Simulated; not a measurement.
# CH₅NOSi: what the fields show

Input

```
crystal:
  periodic: [false, false, false]
  atoms:
    - {symbol: H, position_ang: [-1.774396, -0.247811, -0.931683]}
    - {symbol: Si, position_ang: [0.902026, -0.672241, -1.220478]}
    - {symbol: C, position_ang: [-0.255749, -0.082716, 0.146840]}
    - {symbol: N, position_ang: [0.081489, 0.179343, 1.400108]}
    - {symbol: O, position_ang: [-1.578057, -0.090435, -0.000104]}
    - {symbol: H, position_ang: [2.028969, 0.275562, -0.883440]}
    - {symbol: H, position_ang: [0.162774, 0.122003, -2.279412]}
    - {symbol: H, position_ang: [1.051760, 0.227907, 1.651427]}
    - {symbol: H, position_ang: [-0.618814, 0.288488, 2.116740]}
basis:
  gaussian: {orbitals: def2-TZVPP}
hamiltonian: {xc: pbe0, dispersion: d4}
output: {orbitals: {seedname: orbitals}}
```

Launched as:

```sh
dft run in.yaml --threads 4 --pin off --events-out ev --progress --plain --max-ram 9574MiB
```

The product side of a reaction path; geometry: PBE0-D4/def2-TZVP.

The calculation used an electronic-structure code, RKS PBE0-D4/def2-TZVPP.

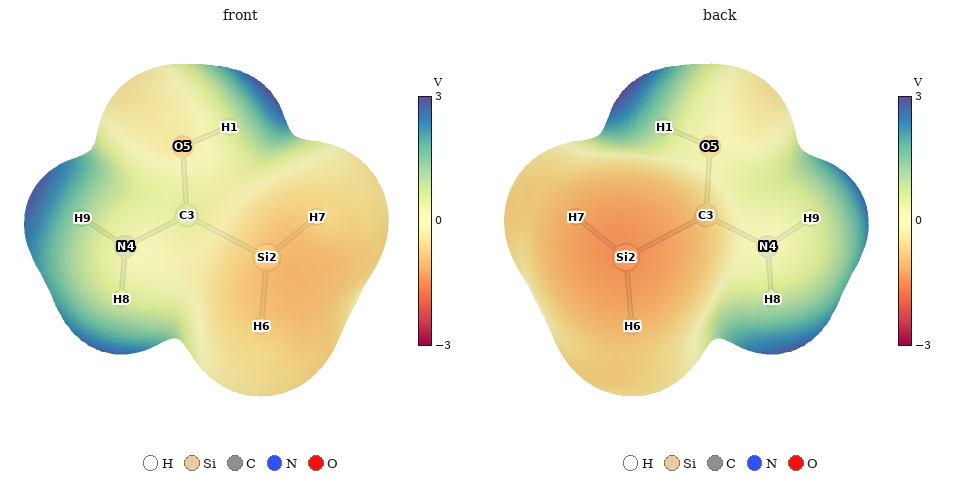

Figure 1. The electrostatic potential painted on the density surface at 0.002 e/bohr³, seen from the front and from behind; red is negative and blue positive.

Which sites attract a positive test charge, and which a negative one?

Answer. A positive charge is drawn to the negative regions and a negative charge to the positive ones. The most negative region (about −1.5 V) lies over H7, the most positive (about +2.9 V) over H1.

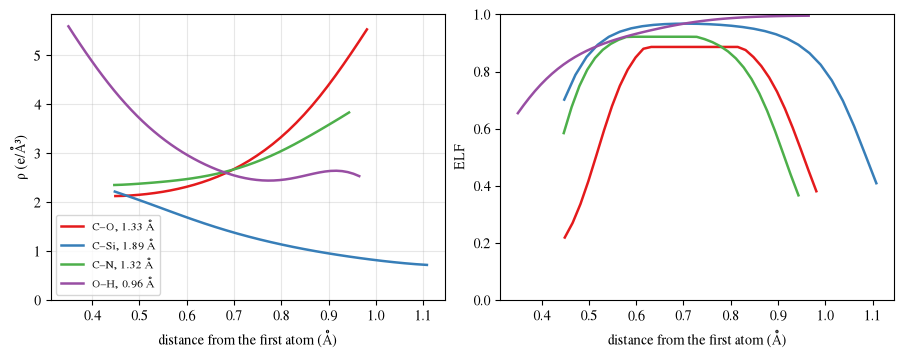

Figure 2. Total electron density and ELF along straight lines between neighbouring atoms. The curves leave out the atomic cores.

What kind of bonding do the profiles show?

Answer. C–O (1.33 Å): ρ is about 2.5 e/Å³ halfway; the ELF peaks at about 0.90 between the atoms; a shared but strongly polarised pair.
C–Si (1.89 Å): ρ at the midpoint is about 0.89 e/Å³; the ELF peaks at about 0.95 between the atoms, as expected for a shared electron pair.
C–N (1.32 Å): ρ at the midpoint is about 2.6 e/Å³; the ELF peaks at about 0.90 between the atoms; localised, covalent bonding.
O–H (0.96 Å): the density is about 3.9 e/Å³ at the midpoint; the ELF climbs to about 1 towards the hydrogen, as it does in any bond to H: a covalent bond by its length.

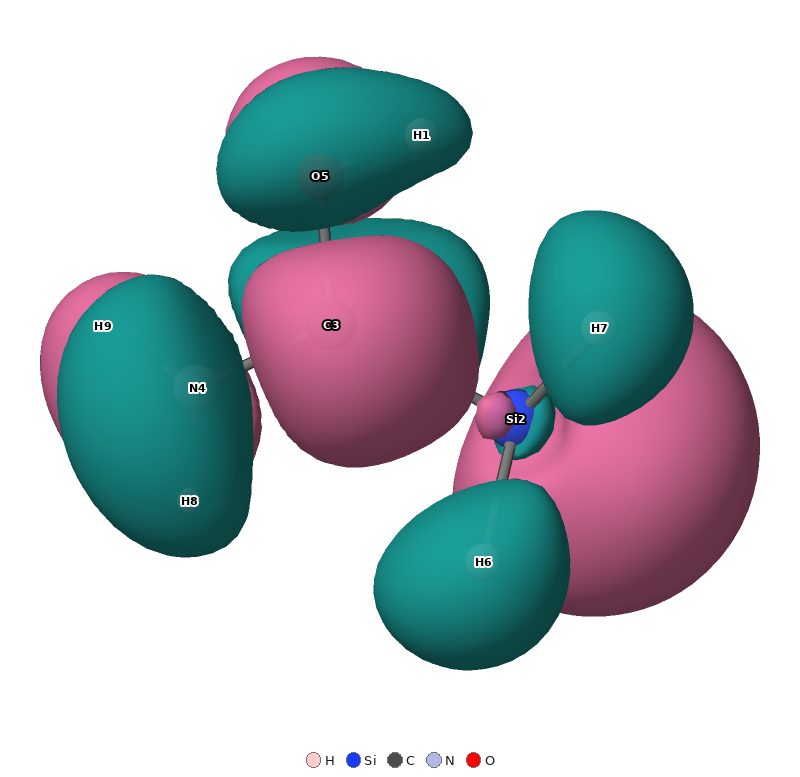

Figure 3. One frontier orbital at ±0.06 Å⁻³ᐟ² (teal and pink are the two phases), seen across its widest extent.

Which orbital is it: HOMO or LUMO?

Answer. The LUMO, at −0.82 eV. By Hirshfeld shares it lies mainly on C3 (about 40 %), Si2 (about 25 %), N4 (about 15 %) and O5 (about 10 %).

Run time: the PBE0-D4/def2-TZVPP run behind this (9 atoms in its input) took 1.8 s of wall time on 4 threads of Arm Neoverse V2. The host was shared, so the time is rough. The program was a development build.
